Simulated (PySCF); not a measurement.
# C6H9ClSi (SMILES C#CC/C(Cl)=C(/C)[SiH3]): what the fields show

```xyz
17

C     3.2008   -0.0414    0.9012
C     2.3421   -0.4691    0.1867
C     1.2934   -0.9406   -0.6990
C     0.2915    0.1556   -0.9346
Cl    0.8014    1.2506   -2.2035
C    -0.8337    0.3343   -0.2539
C    -1.7756    1.4692   -0.5223
Si   -1.3326   -0.8456    1.1419
H     3.9606    0.3156    1.5299
H     1.7452   -1.2443   -1.6476
H     0.8036   -1.8079   -0.2495
H    -1.4528    2.0714   -1.3678
H    -1.8433    2.1094    0.3568
H    -2.7731    1.0832   -0.7275
H    -2.5473   -0.3120    1.7594
H    -0.2658   -0.9450    2.1386
H    -1.6214   -2.1713    0.5815
```

Geometry: GFN2-xTB.

Level of theory: B3LYP/def2-SVPD, SCF density, gas phase in PySCF.

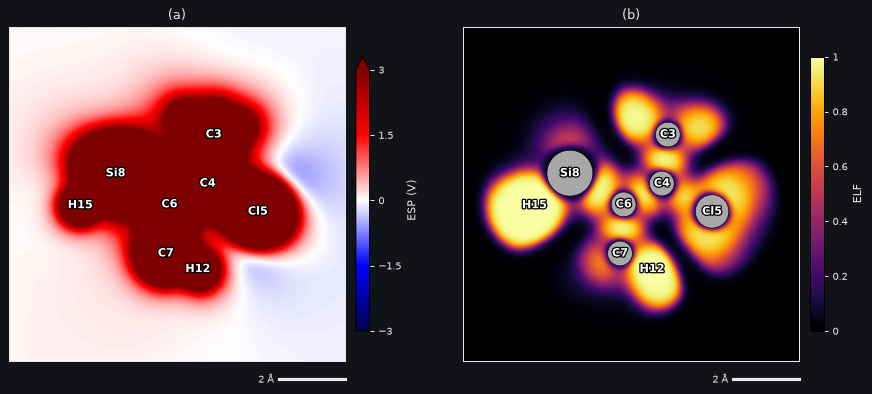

Figure 1. (a) electrostatic potential; (b) electron localisation function on the plane of atoms C4, C6 and Si8. Grey discs cover the atomic cores in the ELF map.

> Interpret the plot.

The plane passes through C, Cl, Si and H nuclei.
C–Cl (1.75 Å): the ELF peaks at about 0.90 between the atoms, as expected for localised, covalent bonding.
C–Si (1.89 Å): the ELF peaks at about 0.95 between the atoms; a shared electron pair.
C–C (1.33 Å): the ELF peaks at about 0.90 between the atoms; a short, multiple covalent bond.
Si–H (1.46 Å): the ELF climbs to about 1 towards the hydrogen, as it does in any bond to H.
The ELF also peaks beside Cl5, away from the bonds: lone-pair regions.
In this plane, outside the dense part of the molecule, the potential is most negative (−0.5 V) near Cl5.

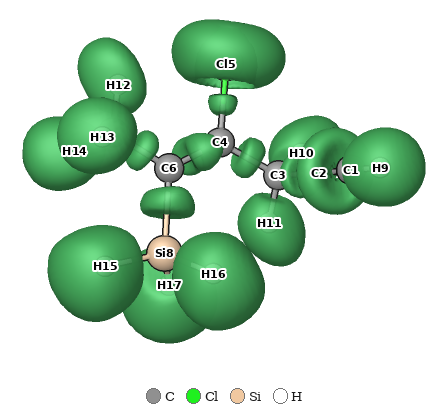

Figure 2. Isosurface of the ELF at 0.8 (green), seen across its widest extent. Core shells and regions of very low density are left out.

> Where are the electrons localised?

The ELF exceeds this value in five regions between bonded C–C atoms (shared pairs), one region between bonded C–Cl atoms (shared pairs), one region between bonded C–Si atoms (shared pairs), nine regions around hydrogen nuclei and one ring or bowl of non-bonding electrons around Cl.


C–C (1.20 Å): the ELF peaks at about 0.80 between the atoms: a short, multiple covalent bond.

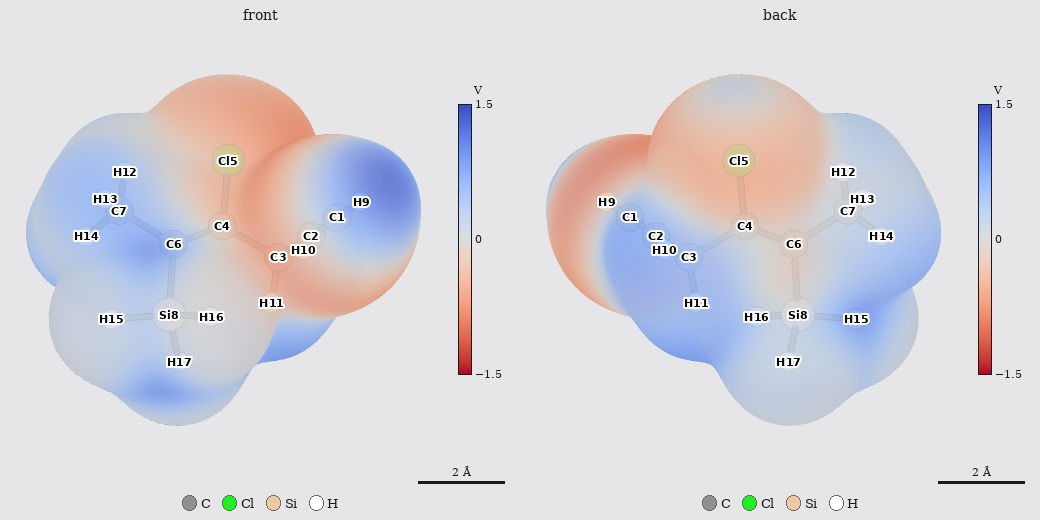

Figure 3. The molecular electrostatic potential painted on the density surface at 0.001 e/bohr³, seen from the front and from behind; red is negative and blue positive.

> Where is the surface potential most negative and most positive?

The most negative region (about −0.8 V) lies over C1, C2 and Cl5, the most positive (about +1.1 V) over H9. Cl5 shows a σ-hole: about +0.1 V at the tip opposite its bond, against about −0.4 V on its flanks.

> How polar is the molecule by this calculation?

Its dipole moment is 1.25 D.

The TDDFT B3LYP/def2-SVPD run behind this (17 atoms in its input) took 2 min (wall time) on one thread of Arm Neoverse N1, with a peak memory of 1 GiB. The host was shared, so the time is rough.
